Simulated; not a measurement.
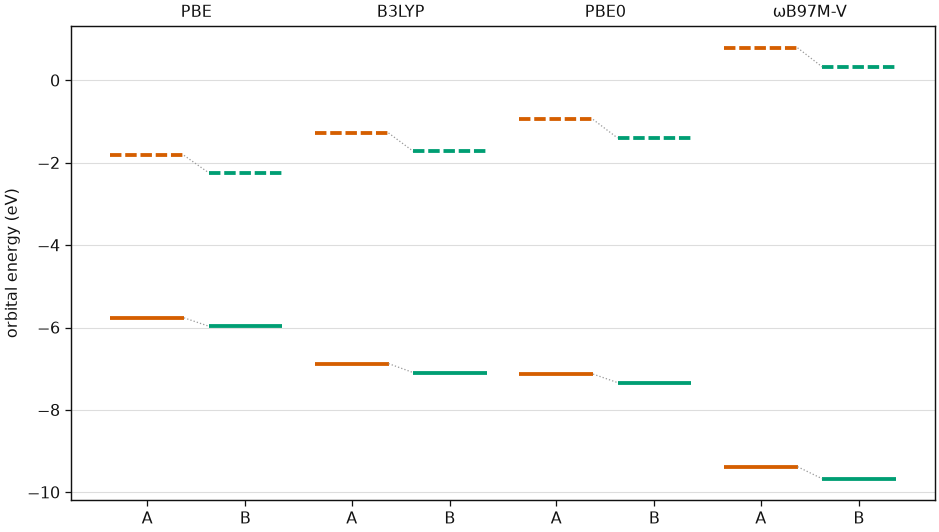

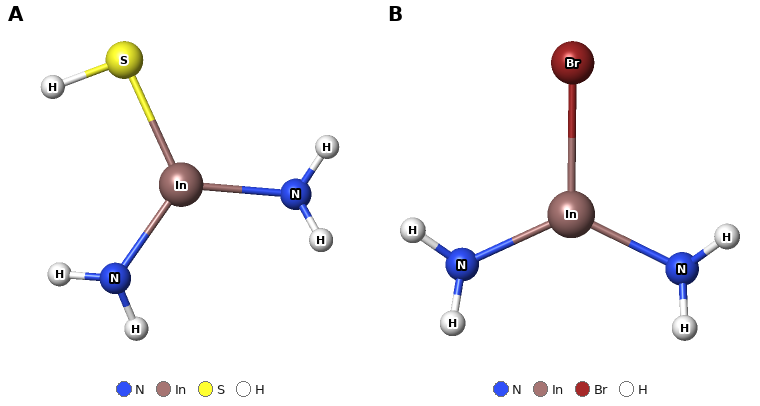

One change: A, InN₂H₅S (SMILES [NH2][In]([NH2])[SH]), becomes B, InN₂H₄Br (SMILES [NH2][In]([NH2])[Br]). SH on In is replaced by Br. HOMO (solid) and LUMO (dashed) computed in def2-TZVPP at PBE0-D4/def2-TZVP geometries, both minima by their frequencies, gas phase. Empty levels above zero depend strongly on the basis.

What does the change do to HOMO and LUMO?

PBE: the HOMO falls by 0.20 eV, the LUMO falls by 0.42 eV, and the separation goes from 3.94 to 3.73 eV. B3LYP: the HOMO falls by 0.22 eV, the LUMO falls by 0.44 eV, and the separation goes from 5.60 to 5.37 eV. PBE0: the HOMO falls by 0.21 eV, the LUMO falls by 0.45 eV, and the separation goes from 6.18 to 5.94 eV. ωB97M-V: the HOMO falls by 0.29 eV, the LUMO falls by 0.46 eV, and the separation goes from 10.17 to 10.00 eV.

Do the functionals agree on the effect?

They agree on the direction for both levels; the HOMO shift lies between −0.29 and −0.20 eV and the LUMO shift between −0.46 and −0.42 eV, while the separations themselves differ by up to 6.3 eV between functionals.

Note: core potentials past krypton; spin-orbit coupling is left out, and with In it can shift these values.
